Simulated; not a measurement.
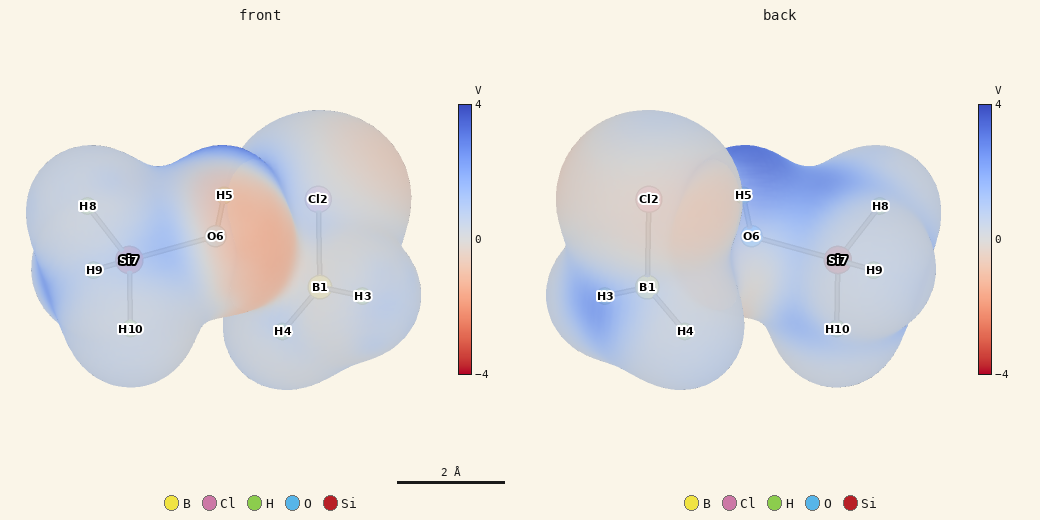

The picture shows: BClH2···H4OSi. The electrostatic potential painted on the density surface at 0.004 e/bohr³, seen from the front and from behind; the colour scale runs from red (negative) to blue (positive).

Not at a stationary point (largest force 0.9 eV/Å).

Method: RKS revPBE/6-31G*.

The calculation's input:

```
crystal:
  periodic: [false, false, false]
  atoms:
    - { symbol: B, position_ang: [-1.5057, 0.2815, -0.324] }
    - { symbol: Cl, position_ang: [-1.9656, -1.8372, -0.2716] }
    - { symbol: H, position_ang: [-2.2061, 0.8187, 0.4309] }
    - { symbol: H, position_ang: [-1.3207, 0.5973, -1.4256] }
    - { symbol: H, position_ang: [-0.471, -1.2673, 0.4456] }
    - { symbol: O, position_ang: [0.0023, -0.089, 0.4721] }
    - { symbol: Si, position_ang: [1.5628, 0.3037, 0.2] }
    - { symbol: H, position_ang: [2.2181, -0.2404, 1.3871] }
    - { symbol: H, position_ang: [2.0572, -0.3259, -1.0249] }
    - { symbol: H, position_ang: [1.6288, 1.7586, 0.1104] }
basis:
  gaussian: { orbitals: "6-31G*" }
hamiltonian:
  xc: revpbe
relax:
  f_tol: 0.15
  max_steps: 25
  restrain:
    - { distance: [0, 5], at: 2.8, k: 30.0 }
    - { distance: [4, 1], at: 2.63, k: 30.0 }
    - { distance: [0, 1], at: 1.86, k: 30.0 }
    - { distance: [4, 5], at: 0.97, k: 30.0 }
output:
  orbitals: {}
```

Command:

```sh
dft run input.yaml --threads 2 --pin off --max-ram 3072MiB --backend cpu --events-out ev --progress --plain --runs-dir out
```

The fields are those of the run's last geometry, not of the input's.

Question: Describe the electrostatic potential map.

Answer: The most negative region (about −1.3 V) lies over O6, the most positive (about +3.0 V) over H5. O6 is a likely acceptor of a hydrogen bond.

Cost: the revPBE/6-31G* relaxation behind this (10 atoms in its input) needed 13 s (wall time) on 2 threads of Intel Xeon Platinum 8488C (Sapphire Rapids), with a peak memory of 0.18 GiB. The host was shared with other jobs. The program was a development build.
